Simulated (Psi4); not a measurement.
# C5H10O (propyl vinyl ether) at DSD-PBEP86/6-31G(d) (density fitting for correlation, spherical functions)

Aim: the energy change on altering one bond length of C5H10O (propyl vinyl ether) at DSD-PBEP86/6-31G* (density fitting for correlation, spherical functions), from 2 runs. 

The calculation is run with Psi4 1.11.

1 further run of the same task is left out (set aside as unsound or not needed).

### 1 Starting point

C5H10O has 16 atoms, charge 0, and is taken as a singlet. SMILES: `C=COCCC`. Geometry: relaxed at PBE0-D4/def2-TZVP. This is one conformer, not always the lowest.

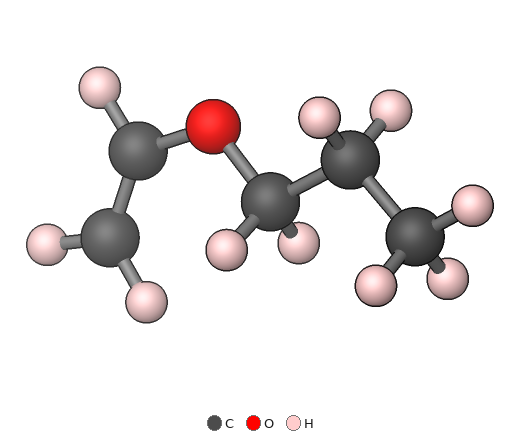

The structure, seen from a chosen angle (carbon dark grey, oxygen red, hydrogen pink).

### 2 A single-point energy at DSD-PBEP86/6-31G(d) (density fitting for correlation, spherical functions)

Input file input.in:

```
memory 2.2 GB

molecule {
  0 1
  C      2.607440     0.443220    -0.932720
  C      2.233530     0.641250     0.328410
  O      1.018740     0.460030     0.871920
  C     -0.003670     0.001560     0.010690
  C     -1.278310    -0.136300     0.806350
  C     -2.428070    -0.627230    -0.055950
  H      1.938260     0.094290    -1.706890
  H      3.634690     0.639780    -1.205610
  H      2.931980     0.992480     1.080840
  H     -0.133890     0.713720    -0.815590
  H      0.290130    -0.962410    -0.426710
  H     -1.102350    -0.827210     1.636120
  H     -1.522360     0.833060     1.250910
  H     -3.344470    -0.723380     0.528850
  H     -2.209670    -1.606100    -0.491640
  H     -2.631980     0.063270    -0.878960
  symmetry c1
  no_reorient
  no_com
}

set {
  basis 6-31G*
  puream true
  e_convergence 1e-09
  d_convergence 1e-08
  scf_type pk
  dft_radial_points 99
  dft_spherical_points 590
  num_frozen_docc 6
}

energy("dsd-pbep86")
```

Command:

```console
$ psi4 -i input.in -o input.out -n 1
```

input.out:

```text
[...]
  Running in c1 symmetry.
[...]
  Nuclear repulsion =  237.624055361301572
[...]
  Multiplicity = 1
[...]
  Nalpha       = 24
  Nbeta        = 24
[...]
    Number of basis functions: 104
[...]
   @RKS iter   1:  -270.52926427948847   -7.27769e-01   4.93325e-03 ADIIS/DIIS
[...]
   @RKS iter  12:  -270.68043254641299   -3.24007e-12   6.24388e-09 DIIS
[...]
    Orbital Energies [Eh]
    ---------------------
    Doubly Occupied:
       1A    -20.089839     2A    -10.914493     3A    -10.906892
       4A    -10.852680     5A    -10.848264     6A    -10.834645
       7A     -1.296829     8A     -0.983302     9A     -0.924428
      10A     -0.855818    11A     -0.754086    12A     -0.703156
      13A     -0.622758    14A     -0.613547    15A     -0.594482
      16A     -0.538535    17A     -0.530423    18A     -0.492344
      19A     -0.465414    20A     -0.456847    21A     -0.454364
      22A     -0.429353    23A     -0.421360    24A     -0.302617
[...]
  @RKS Final Energy:  -270.68043254641299
   => Energetics <=
    Nuclear Repulsion Energy =            237.6240553613015720
    One-Electron Energy =                -836.7765162948921898
    Two-Electron Energy =                 339.7386287089852885
    DFT Exchange-Correlation Energy =     -11.2666003218076476
    Empirical Dispersion Energy =           0.0000000000000000
    VV10 Nonlocal Energy =                  0.0000000000000000
    Total Energy =                       -270.6804325464129874
[...]
 Multipole Moments:
 ------------------------------------------------------------------------------------
     Multipole            Electronic (a.u.)      Nuclear  (a.u.)        Total (a.u.)
 ------------------------------------------------------------------------------------
 L = 1.  Multiply by 2.5417464519 to convert [e a0] to [Debye]
 Dipole X            :        -24.4348202           24.1616225           -0.2731977
 Dipole Y            :         -9.2545735            9.1325550           -0.1220184
 Dipole Z            :        -13.2431888           13.0152241           -0.2279646
 Magnitude           :                                                    0.3761560
[...]
```

Wall time 48 s (1 thread of Intel Xeon Platinum 8375C at 2.90GHz (Ice Lake), shared host); peak memory 1.2 GiB.

### 3 The distorted shape, same level

Input file c5h10o.xyz:

```xyz
16
C5H10O
C      2.914159     0.580759    -0.674355
C      2.540249     0.778789     0.586775
O      1.325459     0.597569     1.130285
C     -0.003670     0.001560     0.010690
C     -1.278310    -0.136300     0.806350
C     -2.428070    -0.627230    -0.055950
H      2.244979     0.231829    -1.448525
H      3.941409     0.777319    -0.947245
H      3.238699     1.130019     1.339205
H     -0.133890     0.713720    -0.815590
H      0.290130    -0.962410    -0.426710
H     -1.102350    -0.827210     1.636120
H     -1.522360     0.833060     1.250910
H     -3.344470    -0.723380     0.528850
H     -2.209670    -1.606100    -0.491640
H     -2.631980     0.063270    -0.878960
```

Input file c5h10o.py:

```python
import psi4

psi4.set_memory('2200 MB')
psi4.set_num_threads(1)
psi4.set_output_file('c5h10o.out', False)

with open('c5h10o.xyz') as f:
    atoms = ''.join(f.readlines()[2:])
m = psi4.geometry('0 1\n' + atoms + 'symmetry c1')

options = {'basis': '6-31G*', 'puream': True, 'e_convergence': 1e-09, 'd_convergence': 1e-08, 'scf_type': 'pk', 'dft_radial_points': 99, 'dft_spherical_points': 590, 'num_frozen_docc': 6}
psi4.set_options(options)

result, w = psi4.energy("dsd-pbep86", molecule=m, return_wfn=True)
print(f'dsd-pbep86 energy: {result:.10f} Eh')
```

Command:

```console
$ python c5h10o.py
```

c5h10o.out:

```text
[...]
  Running in c1 symmetry.
[...]
  Nuclear repulsion =  226.130904392927476
[...]
  Multiplicity = 1
[...]
  Nalpha       = 24
  Nbeta        = 24
[...]
    Number of basis functions: 104
[...]
   @RKS iter   1:  -270.46535356230760   -1.20496e+00   5.00937e-03 DIIS/ADIIS
[...]
   @RKS iter  13:  -270.61946096500401   -2.16005e-12   2.92969e-09 DIIS
[...]
    Orbital Energies [Eh]
    ---------------------
    Doubly Occupied:
       1A    -20.077593     2A    -10.947875     3A    -10.900030
       4A    -10.871528     5A    -10.864729     6A    -10.816261
       7A     -1.216398     8A     -0.995671     9A     -0.899249
      10A     -0.861002    11A     -0.753278    12A     -0.687382
      13A     -0.607023    14A     -0.582848    15A     -0.560417
      16A     -0.545685    17A     -0.523958    18A     -0.493184
      19A     -0.467651    20A     -0.463040    21A     -0.461212
      22A     -0.444182    23A     -0.394613    24A     -0.281316
[...]
  @RKS Final Energy:  -270.61946096500401
   => Energetics <=
    Nuclear Repulsion Energy =            226.1309043929274765
    One-Electron Energy =                -814.0378382853575658
    Two-Electron Energy =                 328.5114675770147983
    DFT Exchange-Correlation Energy =     -11.2239946495887235
    Empirical Dispersion Energy =           0.0000000000000000
    VV10 Nonlocal Energy =                  0.0000000000000000
    Total Energy =                       -270.6194609650040093
[...]
 Multipole Moments:
 ------------------------------------------------------------------------------------
     Multipole            Electronic (a.u.)      Nuclear  (a.u.)        Total (a.u.)
 ------------------------------------------------------------------------------------
 L = 1.  Multiply by 2.5417464519 to convert [e a0] to [Debye]
 Dipole X            :          4.6776099           -5.6024983           -0.9248884
 Dipole Y            :          1.7915652           -2.1262407           -0.3346755
 Dipole Z            :          2.6212762           -3.0552368           -0.4339606
 Magnitude           :                                                    1.0750572
[...]
```

The script printed:

```text
dsd-pbep86 energy: -271.0611958279 Eh
```

Wall time 54 s (1 thread of Intel Xeon Platinum 8375C at 2.90GHz (Ice Lake), shared host); peak memory 1.1 GiB.

### 4 Results

Level: DSD-PBEP86/6-31G* (density fitting for correlation, spherical functions), 6 core orbitals frozen.

```
                                                         quantity          value
                                        first shape: total energy  -271.11209 Eh
                   first shape: HOMO energy (SCF part's orbitals)       -8.23 eV
                   first shape: LUMO energy (SCF part's orbitals)        4.05 eV
                 first shape: HOMO–LUMO gap (SCF part's orbitals)       12.28 eV
                                    distorted shape: total energy  -271.06120 Eh
               distorted shape: HOMO energy (SCF part's orbitals)       -7.66 eV
               distorted shape: LUMO energy (SCF part's orbitals)        2.45 eV
             distorted shape: HOMO–LUMO gap (SCF part's orbitals)       10.11 eV
energy change with the O3–C4 bond stretched from 1.413 to 1.837 Å       1.385 eV
```

**Reading.** With the O3–C4 bond stretched from 1.413 to 1.837 Å the energy rises by 1.38 eV (134 kJ/mol). The first shape isn't relaxed at this level, so the change isn't measured from a minimum.
